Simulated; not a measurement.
```yaml
atoms:
  - { symbol: C, position_ang: [-0.5877, -0.7415, 1.0784] }
  - { symbol: N, position_ang: [-0.0061, 0.0133, -0.0062] }
  - { symbol: C, position_ang: [1.2175, -0.5821, -0.4885] }
  - { symbol: Sc, position_ang: [-0.7891, 1.6584, -0.7394] }
  - { symbol: F, position_ang: [0.1124, 2.4874, -2.1354] }
  - { symbol: F, position_ang: [-2.3731, 2.2637, 0.0176] }
  - { symbol: H, position_ang: [0.0954, -0.8109, 1.9380] }
  - { symbol: H, position_ang: [-0.8299, -1.7706, 0.7743] }
  - { symbol: H, position_ang: [-1.5131, -0.2736, 1.4284] }
  - { symbol: H, position_ang: [1.6411, 0.0050, -1.3093] }
  - { symbol: H, position_ang: [1.0535, -1.6042, -0.8608] }
  - { symbol: H, position_ang: [1.9792, -0.6448, 0.3028] }
```

Geometry: PBE0-D4/def2-TZVP.

All numbers below come from RKS PBE0-D4/def2-TZVPP.

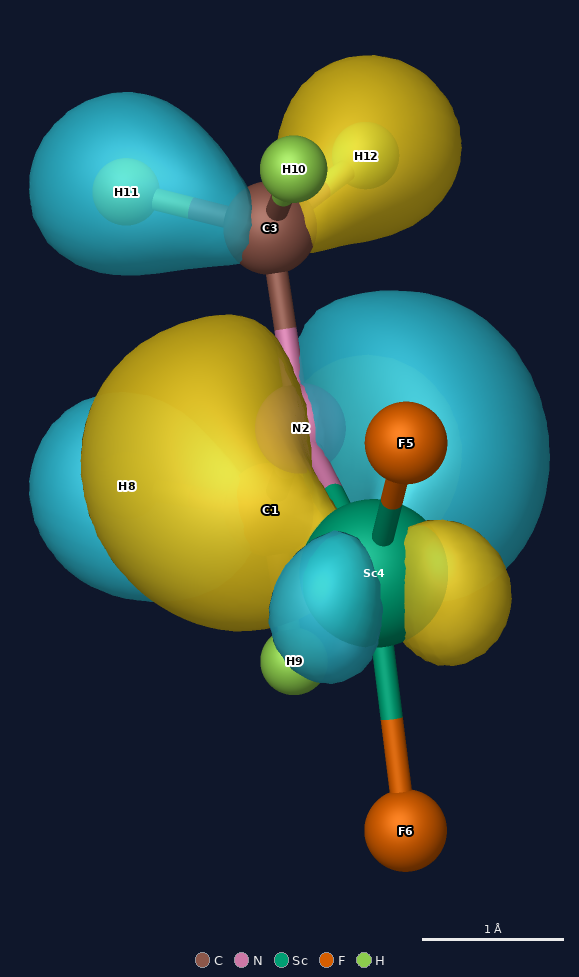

C$_{2}$H$_{6}$F$_{2}$NSc (SMILES C[N](C)[Sc]([F])[F]). The HOMO at ±0.1 Å⁻³ᐟ² (yellow and cyan are the two phases), seen at an oblique angle.

**Where does this orbital lie, and at what energy?**

By Hirshfeld shares it lies mainly on N2 (about 50 %), Sc4 (about 15 %), C1 (about 10 %) and C3 (about 10 %). Its energy is −6.58 eV.

Timing: the PBE0-D4/def2-TZVPP single point behind this (12 atoms in its input) took 4.4 s of wall time on 4 threads of Arm Neoverse V2. The command was `dft run in.yaml --threads 4 --pin off --events-out ev --progress --plain --max-ram 11315MiB`. The host was shared with other jobs. The program was a development build.
